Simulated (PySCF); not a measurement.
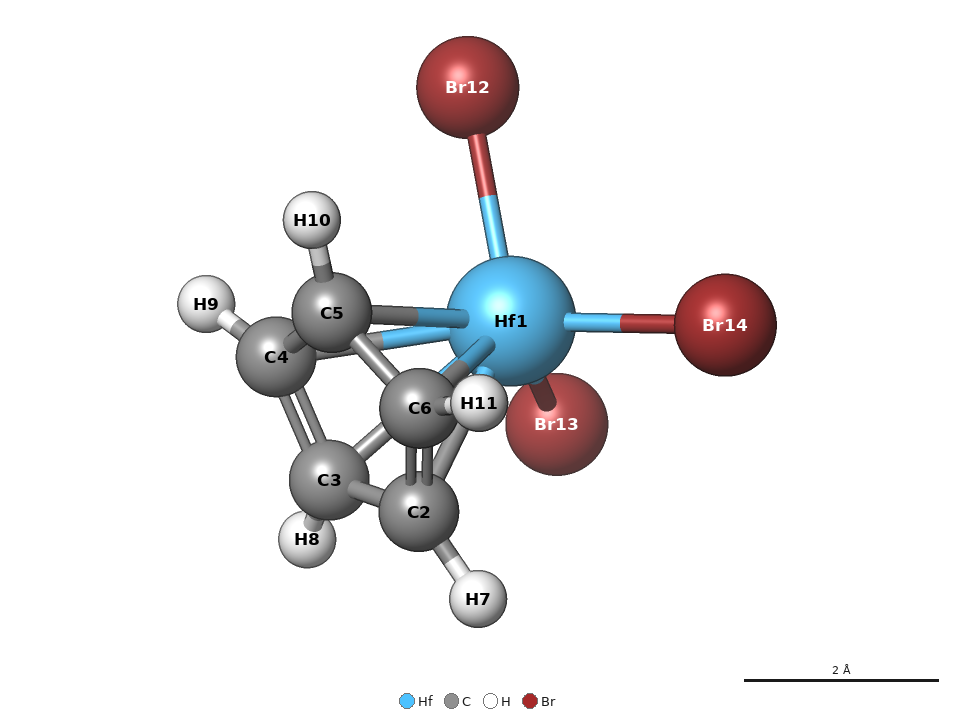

Atoms carry their numbers in the input. Charge 0, singlet. The geometry was computed by an optimisation with PBE0-D3(BJ)/def2-SVP. No frequency run is at hand to confirm it as a minimum.

Estimate the angles Hf1–C2–H7, Hf1–C4–C3, Hf1–C6–C5, C2–C3–H8, C3–Hf1–C5, C4–Hf1–C5, C4–Hf1–Br12, C4–C5–H10, C5–Hf1–C6, C5–Hf1–Br13, C5–C4–H9, Br13–Hf1–Br14.

```json
{"angle": "Hf1–C2–H7", "degrees": "117.4"}
{"angle": "Hf1–C4–C3", "degrees": "73.7"}
{"angle": "Hf1–C6–C5", "degrees": "73.5"}
{"angle": "C2–C3–H8", "degrees": "126.0"}
{"angle": "C3–Hf1–C5", "degrees": "54.7"}
{"angle": "C4–Hf1–C5", "degrees": "33.1"}
{"angle": "C4–Hf1–Br12", "degrees": "90.4"}
{"angle": "C4–C5–H10", "degrees": "125.8"}
{"angle": "C5–Hf1–C6", "degrees": "32.9"}
{"angle": "C5–Hf1–Br13", "degrees": "138.5"}
{"angle": "C5–C4–H9", "degrees": "125.8"}
{"angle": "Br13–Hf1–Br14", "degrees": "103.8"}
```

The PBE0-D3(BJ)/def2-SVP geometry optimisation behind this (14 atoms in its input) took 7.3 min of wall time on one thread of Intel Xeon 6975P-C, with a peak memory of 1.5 GiB. The host was shared with other jobs, which can slow a run.
